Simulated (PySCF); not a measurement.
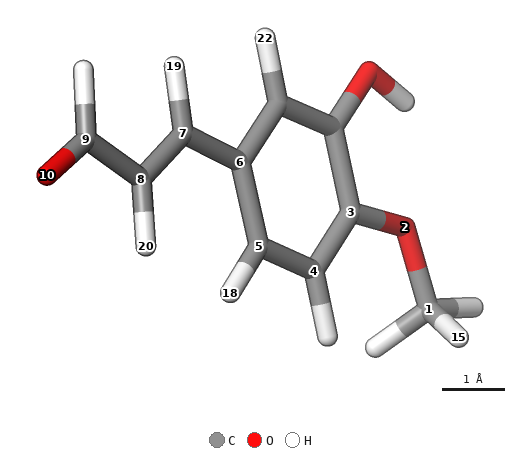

Fig. 1: The structure (stick view, seen at a tilt; atoms are numbered from 1 in the order of the input).

## Run report: C₁₀H₁₀O₃, excited-state calculation

System: C₁₀H₁₀O₃.
Method: TDDFT PBE/def2-SVPD, vertical, IEF-PCM water (non-equilibrium linear response), core orbitals frozen in the response (PySCF 2.14.0).

The geometry comes from this level: PBE0-D3(BJ)/def2-SVP.

## Input file
```
{"job": {"kind": "uv", "xc": "PBE", "basis": "def2-SVPD", "nstates": 12, "ntriplets": 4, "solvent": "water"}, "charge": 0, "multiplicity": 1}
C      4.126795     0.613044     1.266287
O      3.463615    -0.077908     0.240633
C      2.112630    -0.025320     0.180520
C      1.276710     0.651140     1.066419
C     -0.102988     0.618641     0.881698
C     -0.667263    -0.089241    -0.188826
C     -2.102956    -0.149828    -0.422895
C     -3.088282     0.430000     0.293356
C     -4.488417     0.263415    -0.090265
O     -5.426366     0.750613     0.495235
C      0.189901    -0.768830    -1.074831
C      1.564990    -0.744651    -0.902889
O      2.381560    -1.393186    -1.749157
H      3.838825     0.231312     2.260820
H      3.918831     1.695836     1.222247
H      5.200892     0.448091     1.116825
H      1.695681     1.207066     1.905899
H     -0.744261     1.153116     1.584025
H     -2.407892    -0.743613    -1.294658
H     -2.899821     1.043696     1.179087
H     -4.642627    -0.373253    -1.003078
H     -0.213805    -1.330637    -1.919897
H      3.286787    -1.239792    -1.442084
```

The first line tells a small driver script what to run in PySCF; the rest is the geometry in Å.

## Log
```
coarse grid: 20320 points
cycle   1  E = -611.2371338951  dE =  1.886e+00  |g| = 1.066e+00  |ddm| = 2.123e+01
cycle   2  E = -610.2419658276  dE =  9.952e-01  |g| = 2.398e+00  |ddm| = 1.196e+01
cycle   3  E = -611.4146607193  dE = -1.173e+00  |g| = 4.784e-01  |ddm| = 1.002e+01
cycle   4  E = -611.4662629565  dE = -5.160e-02  |g| = 1.486e-01  |ddm| = 1.608e+00
cycle   5  E = -611.4691976858  dE = -2.935e-03  |g| = 9.311e-02  |ddm| = 6.445e-01
cycle   6  E = -611.4712703110  dE = -2.073e-03  |g| = 1.957e-02  |ddm| = 4.089e-01
cycle   7  E = -611.4713512772  dE = -8.097e-05  |g| = 8.786e-03  |ddm| = 7.535e-02
cycle   8  E = -611.4713692796  dE = -1.800e-05  |g| = 2.569e-03  |ddm| = 3.488e-02
cycle   9  E = -611.4713709089  dE = -1.629e-06  |g| = 7.101e-04  |ddm| = 7.018e-03
final grid: 199424 points
cycle  10  E = -611.6144194612  dE = -3.628e-05  |g| = 2.492e-02  |ddm| = 8.666e-01
cycle  11  E = -611.6137690373  dE =  6.504e-04  |g| = 6.108e-02  |ddm| = 2.160e-01
cycle  12  E = -611.6145359658  dE = -7.669e-04  |g| = 8.556e-03  |ddm| = 1.328e-01
cycle  13  E = -611.6145519585  dE = -1.599e-05  |g| = 1.869e-03  |ddm| = 2.640e-02
cycle  14  E = -611.6145526377  dE = -6.791e-07  |g| = 4.400e-04  |ddm| = 4.886e-03
cycle  15  E = -611.6145526782  dE = -4.051e-08  |g| = 1.680e-04  |ddm| = 1.946e-03
cycle  16  E = -611.6145526847  dE = -6.547e-09  |g| = 6.256e-05  |ddm| = 6.270e-04
cycle  17  E = -611.6145526856  dE = -8.665e-10  |g| = 2.055e-05  |ddm| = 2.728e-04
```

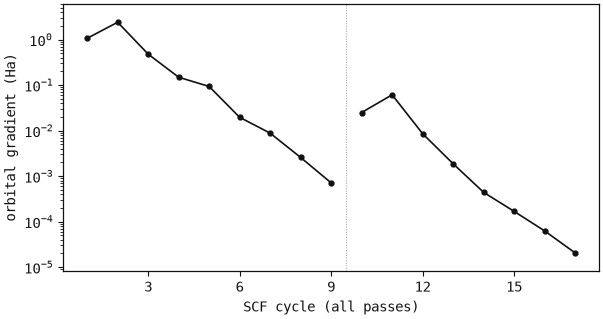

Fig. 2: Convergence of the self-consistent field: orbital gradient against the SCF cycle. The dotted line marks the change from a coarse to the final integration grid. The first 9 cycles use a coarse grid, the final grid takes over at cycle 10, and the field converges after 17 cycles in all.

```
converged SCF energy = -611.6145526856

Static polarisability (au): isotropic 241.988, principal 109.596 201.233 415.135

Singlet excitations
state   eV       nm        f      main configurations
  1   2.9316    422.9   0.23960   H->L 0.86, H-2->L 0.11
  2   3.1456    394.2   0.00006   H-1->L 1.00
  3   3.6664    338.2   0.42873   H-2->L 0.80, H->L 0.09
  4   4.5988    269.6   0.32708   H->L+1 0.67, H-3->L 0.11
  5   4.7119    263.1   0.00002   H-1->L+1 1.00
  6   4.8089    257.8   0.07920   H-3->L 0.54, H->L+2 0.19, H->L+1 0.15
  7   5.0945    243.4   0.14083   H->L+2 0.58, H-3->L 0.15, H-2->L+1 0.09
  8   5.2578    235.8   0.00020   H-1->L+2 0.99
  9   5.3224    232.9   0.00014   H-4->L 0.84, H->L+3 0.15
 10   5.3474    231.9   0.00018   H->L+3 0.85, H-4->L 0.15
 11   5.6390    219.9   0.06115   H-5->L 0.78, H-2->L+2 0.14
 12   5.7131    217.0   0.03860   H-6->L 0.54, H-2->L+1 0.28

Triplet excitations (Tamm-Dancoff, eV): 2.2249 2.8138 3.0409 3.7991
```

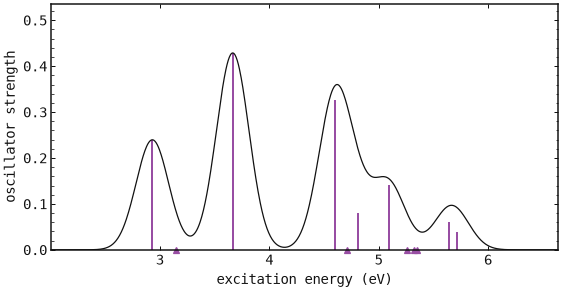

Fig. 3: Computed excitations as sticks (degenerate states added up, dark ones marked on the axis), with a Gaussian envelope of 0.35 eV full width at half maximum, scaled to the tallest. Of the 12 states the lowest lies at 2.93 eV (f = 0.240); the strongest line is at 3.67 eV, or 338 nm (f = 0.429).

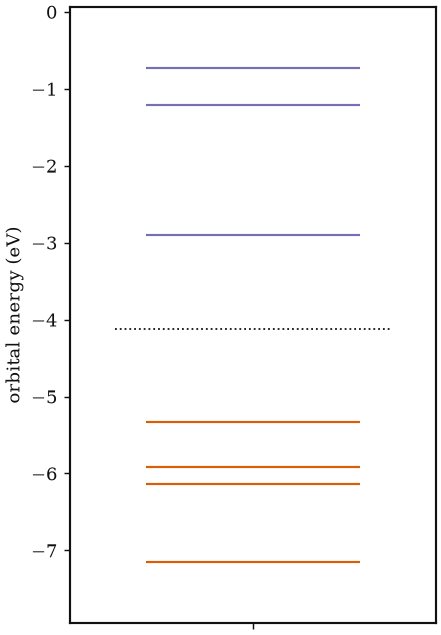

Fig. 4: Orbital energies near the frontier; the dotted line parts filled from empty levels, and levels within 0.02 eV of each other stand side by side. Highest filled −5.33 eV, lowest empty −2.90 eV, 2.43 eV apart.

## Summary

```csv
quantity,value
outcome,converged
total energy,−611.614553 hartree
HOMO,−5.33 eV
LUMO,−2.90 eV
dipole moment,9.71 D
mean polarisability,241.99 a.u.
lowest singlet excitation,2.93 eV
hardware,"8 threads of Intel Xeon (Sapphire Rapids), 64 GiB of memory available, shared host"
wall time,83 s (CPU time 2.7 min)
peak memory,2.7 GiB
```
